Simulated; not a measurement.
# Layer-resolved density of states of P/Mo(110)

The density of states of P/Mo(110), projected onto the atoms of each layer (PBE, 6 × 6 k-points in the plane). Symbols along the top name the layers, the dashed line is the Fermi level. The brightest or darkest 1 % of values share one colour.

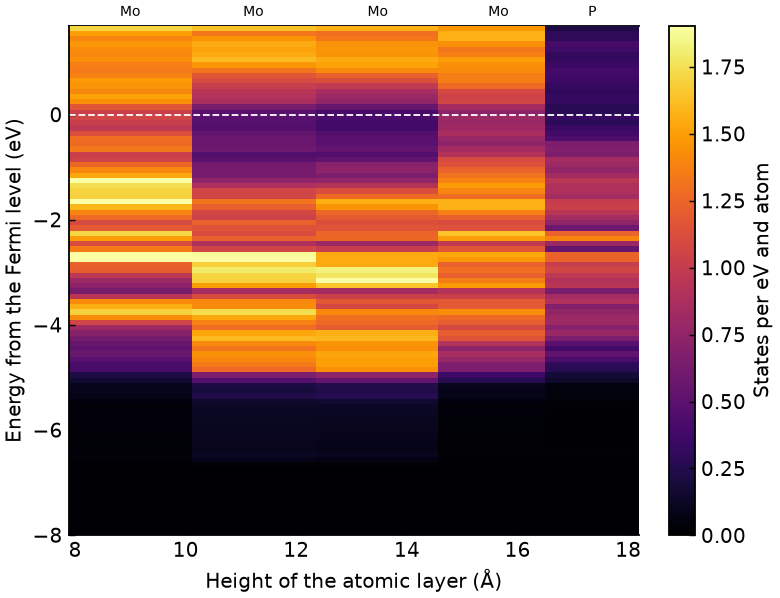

Within 1 eV of the Fermi level the Mo layer at 9.0 Å has the most states, 1.25 per eV and atom, and the P layer at 17.3 Å (one atom a cell, where full layers have four) the fewest, 0.44. There is one P atom to 28.1 Å² of surface. P sits on the upper face alone, in hollows; whether it would rather sit elsewhere isn't told here. The lower face is bare. Only some of the empty bands were computed, so the map stops below the last of them and may lack states near its top.

Measured cost: 6.2 min on 4 threads of Arm Neoverse V1, shared host (relaxation of atoms and DOS, PBE, Mo16P, 17 atoms, k-mesh 6×6×1, cutoff 420 eV).
